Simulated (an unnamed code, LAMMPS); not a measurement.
# Molecular dynamics of a frame of liquid 68SiO2-14MgO-18Li2O (mol %) from 2000 K, run at 400 K (160 atoms), part 2 of 3

Wanted: a short trajectory of a frame of liquid 68SiO2-14MgO-18Li2O (mol %) from 2000 K, run at 400 K (160 atoms) with its pair distributions.

unnamed code; Kohn-Sham DFT, r2SCAN, PAW (set soft_2), plane waves.

The cell: 38 Si, 8 Mg, 20 Li and 94 O. The starting topology of bonds comes from the classical model. The cell was made at 2000 K but the dynamics is set to 400 K: the trajectory isn't one at 2000 K. Only the Γ point is sampled, in a cell whose shortest periodic width is 13 Å.

So far: The structure; Making the structure; Dynamics started at 400 K.

## (3) Dynamics started at 400 K (continued)

Rows from the run:

| time (fs) | T (K) | potential (meV/atom) | conserved (meV/atom) |
| --- | --- | --- | --- |
| 0.0 | 400 | 0.0 | 0.00 |
| 3.0 | 710 | -40.3 | -0.50 |
| 5.0 | 1092 | -89.8 | -0.88 |
| 8.0 | 1480 | -139.8 | -0.97 |
| 11.0 | 1535 | -146.6 | -0.78 |
| 14.0 | 1419 | -131.4 | -0.60 |
| 16.0 | 1346 | -122.0 | -0.53 |
| 19.0 | 1328 | -119.7 | -0.53 |
| 22.0 | 1414 | -130.9 | -0.61 |
| 25.0 | 1525 | -145.2 | -0.68 |
| 27.0 | 1571 | -151.1 | -0.71 |
| 30.0 | 1568 | -150.7 | -0.66 |
| 33.0 | 1543 | -147.4 | -0.59 |
| 36.0 | 1572 | -151.1 | -0.63 |
| 38.0 | 1606 | -155.7 | -0.69 |
| 41.0 | 1624 | -157.9 | -0.71 |

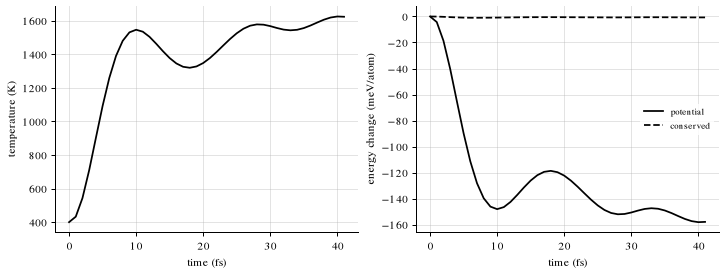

Temperature and energies against time.

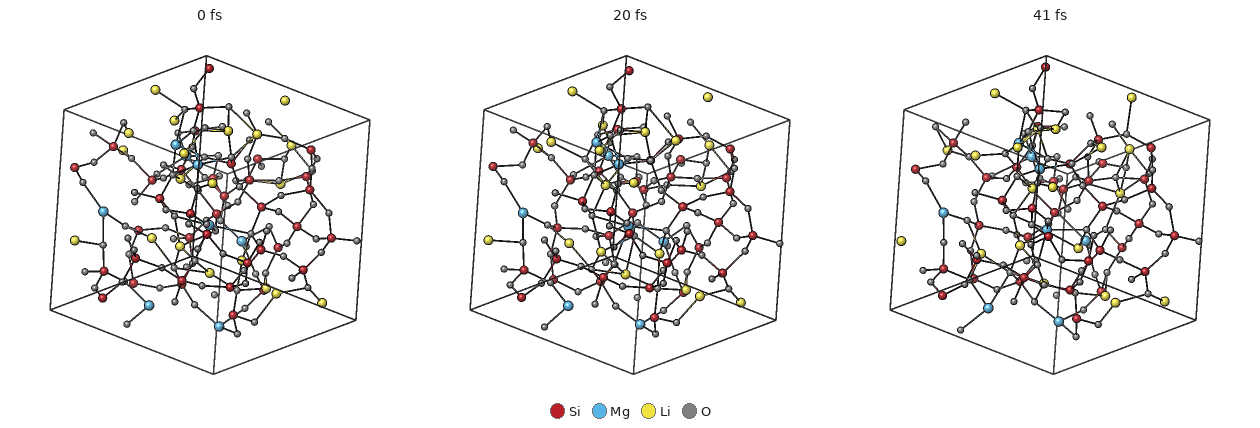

3 frames of the run. Bonds to atoms that aren't drawn are left out.

Mean square displacement from the first frame to the last: Si 0.069 Å², Mg 0.090 Å², Li 0.74 Å², O 0.11 Å².

The mean square displacement by time lag:

| time lag (fs) | Li (Å²) | Mg (Å²) | O (Å²) | Si (Å²) |
| --- | --- | --- | --- | --- |
| 1.00 | 5.9e-4 | 8.9e-5 | 2.0e-4 | 1.4e-4 |
| 2.00 | 0.00237 | 3.6e-4 | 8.0e-4 | 5.8e-4 |
| 3.00 | 0.00534 | 8.1e-4 | 0.00179 | 0.00130 |
| 4.00 | 0.00952 | 0.00144 | 0.00318 | 0.00232 |
| 5.00 | 0.0149 | 0.00225 | 0.00493 | 0.00361 |
| 6.00 | 0.0215 | 0.00324 | 0.00703 | 0.00516 |
| 7.00 | 0.0293 | 0.00442 | 0.00945 | 0.00696 |
| 8.00 | 0.0382 | 0.00577 | 0.0122 | 0.00897 |
| 9.00 | 0.0483 | 0.00730 | 0.0151 | 0.0112 |
| 10.00 | 0.0596 | 0.00900 | 0.0183 | 0.0135 |
| 11.00 | 0.0719 | 0.0109 | 0.0216 | 0.0160 |
| 12.00 | 0.0853 | 0.0129 | 0.0250 | 0.0186 |
| 13.00 | 0.0997 | 0.0151 | 0.0286 | 0.0212 |
| 14.00 | 0.115 | 0.0174 | 0.0322 | 0.0238 |
| 15.00 | 0.132 | 0.0199 | 0.0358 | 0.0264 |
| 16.00 | 0.149 | 0.0225 | 0.0394 | 0.0290 |
| 17.00 | 0.167 | 0.0252 | 0.0429 | 0.0315 |
| 18.00 | 0.186 | 0.0280 | 0.0465 | 0.0339 |
| 19.00 | 0.205 | 0.0309 | 0.0499 | 0.0363 |
| 20.00 | 0.226 | 0.0339 | 0.0533 | 0.0385 |
| 21.00 | 0.247 | 0.0369 | 0.0566 | 0.0406 |

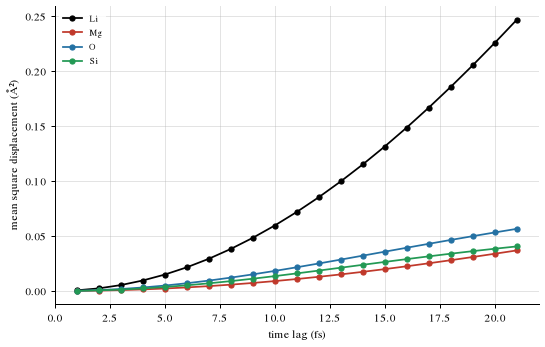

Mean square displacement, plotted against time lag.

Over the second half of 41 fs the temperature averages 1547 K, rising from about 1452 to 1613 K (means over the first and last quarter of that half). The conserved energy stays within 0.99 meV/atom, peak to peak. From first frame to last Li has the largest mean square displacement, 0.74 Å² at the end; the farthest move is 1.47 Å. The mean temperature of 1547 K lies well off the 400 K of the input: without a thermostat, the energy that the start releases heats the cell. The run spans 0.04 ps, too short for its means to be equilibrium values.

## (4) Distances and neighbours late in the run

The g(r) is a mean over the second half; what follows it is taken at the last frame.

Density 2.33 g/cm³, 12.92 Å³ an atom.

Mean of 22 frames. Pair distribution functions g(r), in bins of 0.2 Å:

| r (Å) | total | O-O | O-Si | O-Li | O-Mg | Si-Si | Si-Li |
| --- | --- | --- | --- | --- | --- | --- | --- |
| 1.40 | 0.07 | 0.00 | 0.26 | 0.00 | 0.00 | 0.00 | 0.00 |
| 1.60 | 2.56 | 0.00 | 9.09 | 0.11 | 0.00 | 0.00 | 0.00 |
| 1.80 | 1.27 | 0.00 | 3.23 | 2.08 | 1.16 | 0.00 | 0.00 |
| 2.00 | 0.57 | 0.00 | 0.14 | 2.00 | 3.90 | 0.00 | 0.00 |
| 2.20 | 0.39 | 0.02 | 0.00 | 1.48 | 2.49 | 0.00 | 0.14 |
| 2.40 | 0.51 | 0.73 | 0.02 | 1.15 | 0.63 | 0.00 | 0.40 |
| 2.60 | 1.25 | 2.71 | 0.05 | 0.91 | 0.46 | 0.00 | 1.40 |
| 2.80 | 1.25 | 2.63 | 0.10 | 0.65 | 0.28 | 0.48 | 1.89 |
| 3.00 | 0.81 | 0.99 | 0.16 | 0.77 | 0.23 | 2.42 | 1.58 |
| 3.20 | 0.92 | 0.80 | 0.55 | 0.55 | 0.65 | 3.38 | 1.62 |
| 3.40 | 0.82 | 0.72 | 0.71 | 0.66 | 0.76 | 0.51 | 1.33 |
| 3.60 | 0.93 | 0.93 | 1.08 | 0.85 | 1.00 | 0.27 | 0.69 |
| 3.80 | 1.05 | 0.71 | 1.70 | 0.88 | 1.04 | 0.41 | 0.70 |
| 4.00 | 1.19 | 0.82 | 1.79 | 1.38 | 1.27 | 0.83 | 0.71 |
| 4.20 | 1.19 | 0.72 | 1.85 | 1.33 | 1.37 | 0.92 | 1.06 |
| 4.40 | 1.06 | 0.79 | 1.35 | 1.34 | 1.32 | 1.01 | 0.82 |
| 4.60 | 1.03 | 1.08 | 0.84 | 1.15 | 1.33 | 1.65 | 0.84 |
| 4.80 | 0.99 | 1.13 | 0.73 | 1.06 | 0.98 | 1.54 | 1.02 |
| 5.00 | 1.01 | 1.33 | 0.72 | 0.87 | 0.62 | 1.06 | 1.29 |
| 5.20 | 1.04 | 1.33 | 0.79 | 0.98 | 0.71 | 1.09 | 0.92 |
| 5.40 | 1.00 | 1.18 | 0.81 | 0.80 | 1.02 | 0.76 | 1.39 |
| 5.60 | 0.84 | 0.88 | 0.75 | 0.78 | 1.02 | 0.64 | 1.18 |
| 5.80 | 0.89 | 0.84 | 0.79 | 0.79 | 1.15 | 1.08 | 1.11 |
| 6.00 | 0.92 | 0.80 | 0.95 | 1.14 | 0.75 | 0.76 | 1.01 |
| 6.20 | 1.06 | 1.00 | 1.21 | 1.10 | 1.05 | 0.72 | 0.88 |

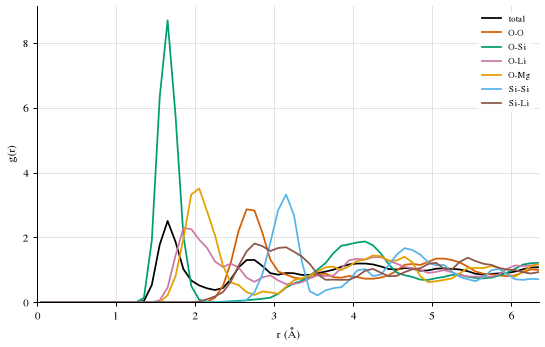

Pair distribution functions, lightly smoothed.

Bonds by pair of elements; cutoffs follow the first minimum of g(r), held within bounds set by covalent radii, and pairs that aren't listed don't count as bonded:

| pair A-B | cutoff (Å) | bonds | mean length (Å) | spread (Å) | shortest (Å) | B about A | A about B |
| --- | --- | --- | --- | --- | --- | --- | --- |
| O-Si | 2.16 | 152 | 1.65 | 0.083 | 1.44 | 1.62 | 4 |
| O-Li | 2.33 | 53 | 2.04 | 0.152 | 1.73 | 0.564 | 2.65 |
| O-Mg | 2.73 | 34 | 2.12 | 0.199 | 1.77 | 0.362 | 4.25 |

The cutoff for O-Li falls short of the minimum of g(r), so counts run low and odd coordinations can be artefacts.

How many atoms have how many bonded neighbours:

| element | mean | 1 | 2 | 3 | 4 | 5 |
| --- | --- | --- | --- | --- | --- | --- |
| Li | 2.65 | 4 | 3 | 9 | 4 | 0 |
| Mg | 4.25 | 0 | 0 | 0 | 6 | 2 |
| O | 2.54 | 2 | 51 | 30 | 10 | 1 |
| Si | 4 | 0 | 0 | 0 | 38 | 0 |

Bond angles, per cent of each kind in bins of 5°:

| angle (°) | O-Si-O | Li-O-Si | Si-O-Si | O-Mg-O | O-Li-O |
| --- | --- | --- | --- | --- | --- |
| 65–70 | 0.0 | 0.0 | 0.0 | 0.0 | 3.7 |
| 70–75 | 0.0 | 0.0 | 0.0 | 5.4 | 5.6 |
| 75–80 | 0.0 | 0.0 | 0.0 | 8.9 | 7.4 |
| 80–85 | 0.0 | 6.0 | 0.0 | 5.4 | 9.3 |
| 85–90 | 1.3 | 16.4 | 0.0 | 5.4 | 5.6 |
| 90–95 | 2.6 | 7.5 | 0.0 | 7.1 | 3.7 |
| 95–100 | 8.8 | 11.9 | 0.0 | 10.7 | 11.1 |
| 100–105 | 21.5 | 9.0 | 0.0 | 12.5 | 7.4 |
| 105–110 | 24.1 | 10.4 | 0.0 | 5.4 | 5.6 |
| 110–115 | 20.2 | 4.5 | 1.7 | 7.1 | 3.7 |
| 115–120 | 8.3 | 3.0 | 3.5 | 5.4 | 3.7 |
| 120–125 | 6.6 | 7.5 | 3.5 | 1.8 | 1.8 |
| 125–130 | 4.4 | 6.0 | 13.8 | 1.8 | 1.8 |
| 130–135 | 1.3 | 4.5 | 13.8 | 8.9 | 3.7 |
| 135–140 | 0.9 | 3.0 | 10.3 | 0.0 | 3.7 |
| 140–145 | 0.0 | 3.0 | 15.5 | 1.8 | 7.4 |
| 145–150 | 0.0 | 4.5 | 13.8 | 3.6 | 3.7 |
| 150–155 | 0.0 | 0.0 | 8.6 | 1.8 | 3.7 |
| 155–160 | 0.0 | 1.5 | 5.2 | 0.0 | 0.0 |
| 160–165 | 0.0 | 1.5 | 8.6 | 3.6 | 1.8 |
| 165–170 | 0.0 | 0.0 | 1.7 | 1.8 | 3.7 |
| 170–175 | 0.0 | 0.0 | 0.0 | 1.8 | 0.0 |
| 175–180 | 0.0 | 0.0 | 0.0 | 0.0 | 1.8 |

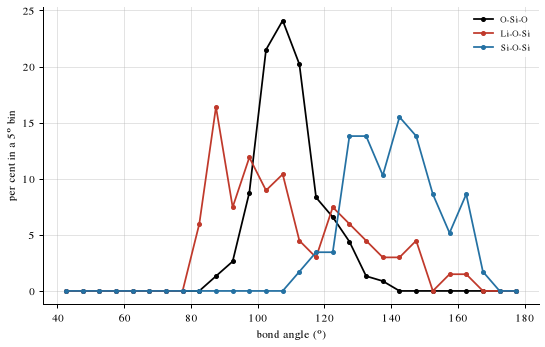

Distributions of the most common bond angles.

Bond angles (no mean is given where the spread exceeds 20°):

| angle | count | mean (°) | spread (°) |
| --- | --- | --- | --- |
| O-Si-O | 228 | 109 | 9.1 |
| Li-O-Si | 67 | - | - |
| Si-O-Si | 58 | 141 | 12.8 |
| O-Mg-O | 56 | - | - |
| O-Li-O | 54 | - | - |

Oxygen atoms by the number of network formers (Si, P, Ge, B, Al, As, Ga) bound to them:

| network formers bound to O | O atoms | per cent |
| --- | --- | --- |
| 0 | 0 | 0 |
| 1 | 36 | 38.3 |
| 2 | 58 | 61.7 |

Network units: each former by its oxygen neighbours and how many of them bridge to another former:

| former | O neighbours | bridging O | atoms |
| --- | --- | --- | --- |
| Si | 4 | 1 | 1 |
| Si | 4 | 2 | 10 |
| Si | 4 | 3 | 13 |
| Si | 4 | 4 | 14 |

Bond length by coordination (bonds to H left out):

| element | coordination | atoms | mean bond length (Å) |
| --- | --- | --- | --- |
| Li | 1 | 4 | 2.08 |
| Li | 2 | 3 | 2.06 |
| Li | 3 | 9 | 2.01 |
| Li | 4 | 4 | 2.06 |
| Mg | 4 | 6 | 2.10 |
| Mg | 5 | 2 | 2.17 |
| O | 1 | 2 | 1.59 |
| O | 2 | 51 | 1.68 |
| O | 3 | 30 | 1.85 |
| O | 4 | 10 | 1.98 |
| O | 5 | 1 | 2.10 |

Rings of the network by King's shortest-path rule, up to 12 atoms, one path for each pair of neighbours; H, halogens, alkali and alkaline-earth atoms are left out, and the last column divides by all other atoms, bonded or not:

| ring size (atoms) | rings | per network atom |
| --- | --- | --- |
| 8 | 5 | 0.038 |
| 10 | 7 | 0.053 |
| 12 | 3 | 0.023 |

First main peaks of g(r), for some of the pairs, lie near 2.7 Å (O-O), 1.6 Å (O-Si), 1.9 Å (O-Li), 2.0 Å (O-Mg) and 3.1 Å (Si-Si). The O-Si-O angle averages 109° with a spread of 9°. 62 % of the oxygens bridge two formers (Si) and 38 % are non-bridging. The commonest Si unit has 4 oxygens, 4 of them shared with other formers (14 of 38 atoms). Rings of 10 atoms are the most common (47 % of those counted); sizes run from 8 to 12, where the search stops.

Measured cost: 17 min on 4 threads of AMD EPYC 9R45 (Zen 5), shared host (unnamed code, dynamics of 41 steps, r2SCAN, Li10Mg4Si19O47, 160 atoms, k-mesh 1×1×1, cutoff 500 eV).

(Continued in part 3 of 3.)

[Hosts, paths, dates, database ids (printed as entryN), source tags and the programs' standing remarks are cut or masked in the printed files.]
